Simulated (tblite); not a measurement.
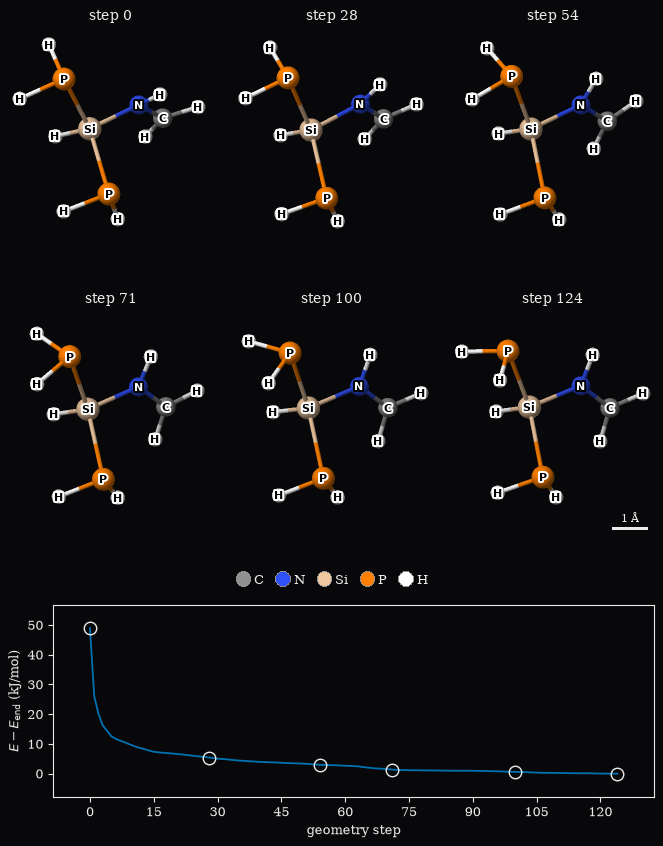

Frames of a relaxation of CH$_{8}$NP$_{2}$Si (multiplicity 2), marked on the history of the run. Style: ball-and-stick. Shown from a free direction.

Level of theory: GFN2-xTB geometry optimisation, gas phase (tblite 0.8.0). 

Q: Describe the path.

A: Over 124 geometry steps the energy falls by 49.0 kJ/mol. The largest move after the best rigid fit is that of an H atom, 1.29 Å. Largest moves by element: H 1.29 Å, P 0.40 Å, C 0.34 Å, Si 0.21 Å, N 0.16 Å. Among the contacts that change: C–N 1.472 → 1.362 Å, P–Si 2.186 → 2.272 Å, H–P 1.424 → 1.380 Å, N–Si 1.699 → 1.733 Å. Bond angles that change, for instance: Si–N–H 111.0° → 119.0°, P–Si–P 110.2° → 115.0°, N–C–H 122.4° → 118.2°. Among other motions, groups turn about P–Si by about 65°. Cost: 1.5 s on 1 thread of Intel(R) Xeon(R) Processor @ 2.70GHz, with other jobs on the host. From step 0 to 28: an H atom moves most (0.33 Å), energy −43.6 kJ/mol. From step 28 to 54: an H atom moves most (0.40 Å), energy −2.45 kJ/mol. From step 54 to 71: an H atom moves most (0.35 Å), energy −1.60 kJ/mol. From step 71 to 100: H atoms move most (0.34 Å), energy −0.77 kJ/mol. From step 100 to 124: an H atom moves most (0.39 Å), energy −0.61 kJ/mol.
